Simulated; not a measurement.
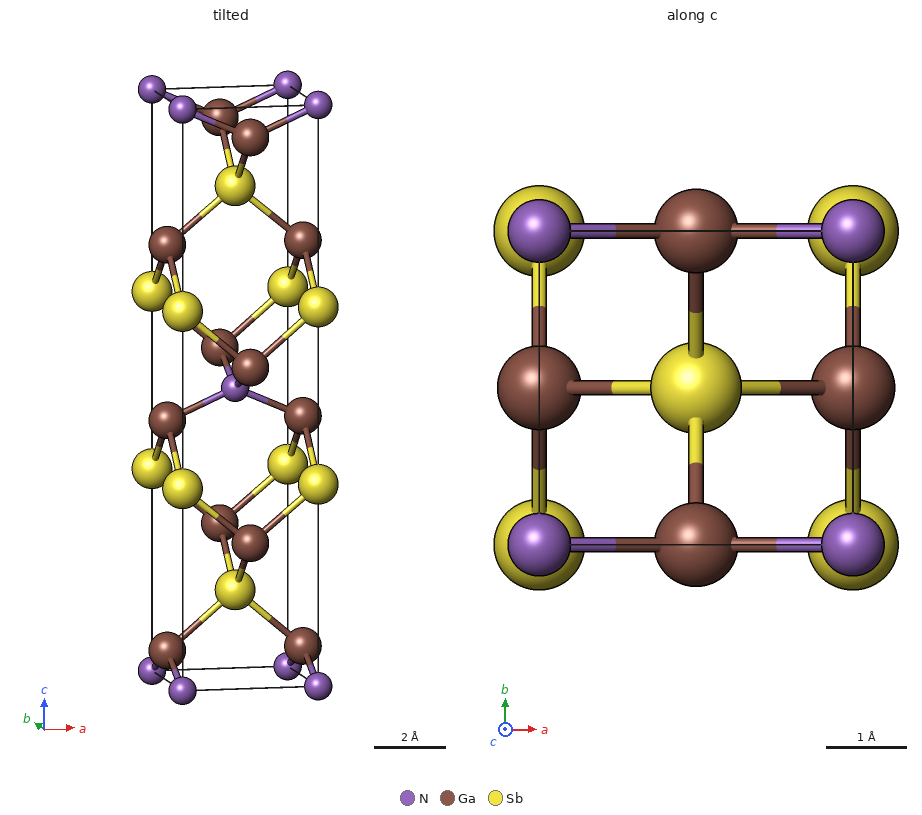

This ball-and-stick model is shown slightly off an axis and along the c axis. The wireframe shows the conventional unit cell.

Ga$_{3}$Sb$_{2}$N, space group I-4m2 (No. 119), a = 3.965 Å, b = 3.965 Å, c = 16.759 Å, α = 90.00°, β = 90.00°, γ = 90.00°. The initial geometry was a structure type filled with these elements by a generator (whether the compound takes this form wasn't checked). Earlier steps of the study, as a rule a relaxation of our own, may have changed the cell and positions, so they can lie some per cent off the listed ones. A calculation with the program used it as input.

This one geometry was computed with an electronic-structure code (DFT, plane waves, PAW) at three levels of theory: PBE, r2SCAN and PBE with spin-orbit coupling. It was relaxed beforehand with r2SCAN.

Q: Which level gives the highest pressure at this volume, and what does that say about its equilibrium volume?

A: Highest: PBE (2.6 GPa) and PBE with spin-orbit coupling (2.6 GPa), which points to the largest equilibrium volume. Lowest, with the smallest volume: r2SCAN (0.0 GPa). Levels within 0.5 GPa of each other can't be told apart.

Q: How does the band gap change with the level of theory?

A: All levels give a metal, though semilocal functionals underestimate gaps and can close a small one.

Q: Collect the results in a table.

A:
| level | cutoff (eV) | k-mesh of the run's cell | gap (eV) | pressure (GPa) |
| --- | --- | --- | --- | --- |
| PBE | 420 | 10×10×10 | metal | 2.6 |
| r2SCAN | 500 | 10×10×10 | metal | 0.0 |
| PBE with spin-orbit coupling | 420 | 10×10×10 | metal | 2.6 |

Gaps are taken on the k-mesh, the band path or extra points of each run.

Cost: 3 timed runs behind this (inputs of 6 atoms) took 36 s to 3.7 min of wall time each, on 4 threads of Intel Xeon at 2.5 GHz (Skylake/Cascade Lake). For example: PBE band structure, 36 s; r2SCAN single point, 80 s. Launch command: `dft run input.yaml --threads 4 --pin off --max-ram 6451MiB --backend cpu --events-out ev --progress --plain --runs-dir out`. This isn't a like-for-like benchmark. The hosts were shared, so the times are rough. The program was a development build.
